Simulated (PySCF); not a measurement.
C$_{7}$H$_{11}$O (SMILES CC1=CCCC[C@H]1[O]) (doublet)

```xyz
19

C     2.4654    0.2860   -0.2104
C     0.9835    0.2193   -0.0766
C     0.1659    1.2703   -0.0503
C    -1.3205    1.2226    0.0477
C    -1.8697   -0.1844   -0.1552
C    -1.0064   -1.1891    0.5958
C     0.3881   -1.2087   -0.0474
O     0.4207   -1.4075   -1.3568
H     2.7942    1.3135   -0.3467
H     2.9439   -0.1314    0.6759
H     2.7816   -0.3025   -1.0694
H     0.6040    2.2610   -0.0142
H    -1.7533    1.9060   -0.6878
H    -1.6043    1.6060    1.0356
H    -2.9090   -0.2345    0.1728
H    -1.8243   -0.4427   -1.2149
H    -0.9164   -0.9245    1.6511
H    -1.4326   -2.1904    0.5163
H     1.0793   -1.8598    0.5272
```

Geometry: GFN2-xTB.

Method: UKS B3LYP, pcH-1 on C H O, non-relativistic, mean-field spin-orbit, GIAO (PySCF).

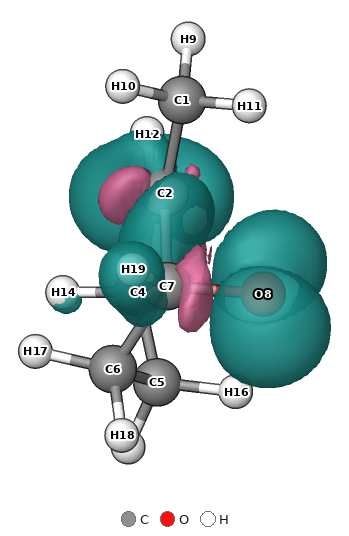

Figure 1. Isosurfaces of the spin density at +0.015 (teal) and −0.015 e/Å³ (pink), seen at an oblique angle.

Q: Describe the spin distribution.

A: The unpaired spin (1 electron) lies mostly on O8 (about 0.7), C3 (about 0.1) and C2 (about 0.1), in electrons by Hirshfeld's partition.

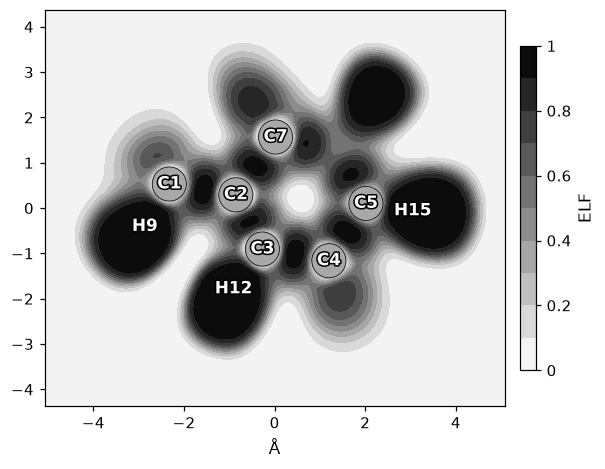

Figure 2. ELF on the plane of atoms C3, C2 and C7. Grey discs cover the atomic cores.

Q: Read the bonding off the picture.

A: The plane passes through C and H nuclei. C–C (1.33 Å): the ELF peaks at about 0.95 between the atoms; a short, multiple covalent bond. C–H (1.08 Å): the ELF climbs to about 1 towards the hydrogen, as it does in any bond to H: a covalent bond by its length. C–C (1.49 Å): the ELF peaks at about 0.95 between the atoms, as expected for localised, covalent bonding. C–C (1.55 Å): the ELF peaks at about 0.95 between the atoms: a covalent bond.

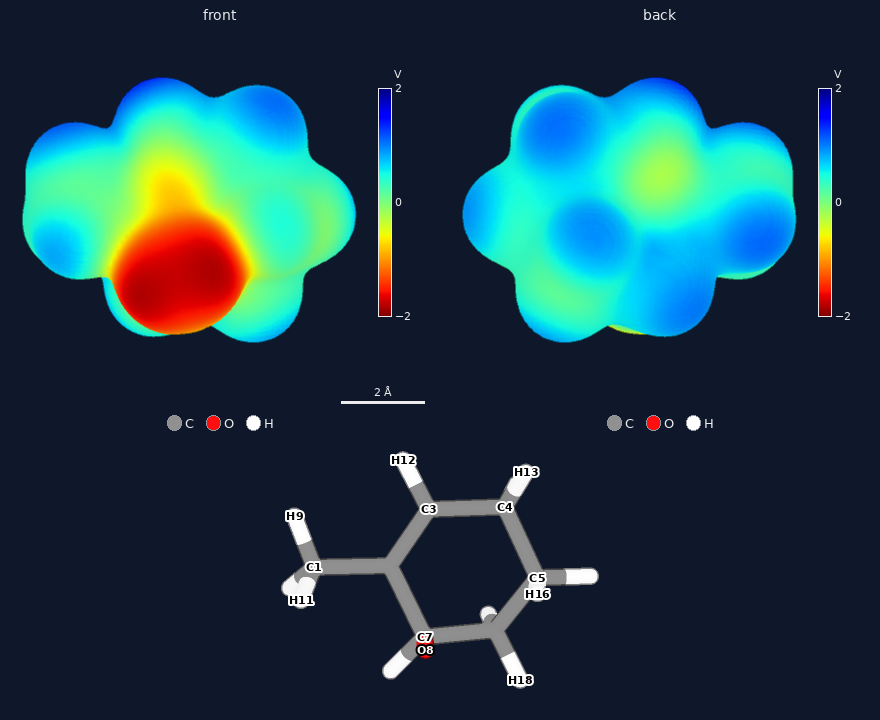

Figure 3. The electrostatic potential painted on the density surface at 0.004 e/bohr³, seen from the front and from behind; red is negative and blue positive. The bare structure is drawn below in the same view.

Q: Which sites attract a positive test charge, and which a negative one?

A: A positive charge is drawn to the negative regions and a negative charge to the positive ones. The most negative region (about −1.8 V) lies over O8, the most positive (about +1.3 V) over H12. O8 is a likely acceptor of a hydrogen bond.

The PySCF run behind this (19 atoms in its input) took 85 s on one thread of AMD EPYC 7B13, with a peak memory of 1.1 GiB. The host was shared, so the time is rough.
